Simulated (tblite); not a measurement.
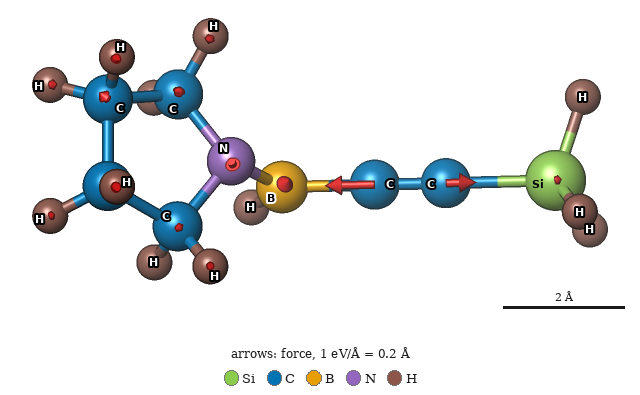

Starting geometry of C$_{6}$H$_{12}$BNSi with the computed forces as red arrows. A ball-and-stick model, seen at a tilt.

All numbers below come from GFN2-xTB geometry optimisation, gas phase (tblite). 

Q: What follows when this structure is relaxed?

A: It isn't relaxed: the largest force vector, on a C atom, is 4.20 eV/Å. The final displacements have little in common with the starting forces (cosine between the two patterns 0.04). After 188 geometry steps the energy has fallen by 1.554 eV. The atom that moves furthest after the best rigid fit is an H atom (2.18 Å). By element the largest moves are H 2.18 Å, B 1.16 Å, C 1.10 Å, Si 0.84 Å, N 0.73 Å. Among the contacts that change: B–N 1.548 → 1.382 Å, B–C 1.548 → 1.519 Å, C–C 1.186 → 1.213 Å, C–H 1.124 → 1.098 Å. Bond angles that change, for instance: B–N–C 111.5° → 125.0°, C–N–C 105.3° → 109.7°, C–C–H 109.1° → 112.9°. Among other motions, torsion angles change about C–C by about 55°, C–C by about 40°.

The GFN2-xTB geometry optimisation behind this (21 atoms in its input) took 1.3 s of wall time on one thread of Arm Neoverse V2, with a peak memory of 0.18 GiB. The host was shared with other jobs, which can slow a run.
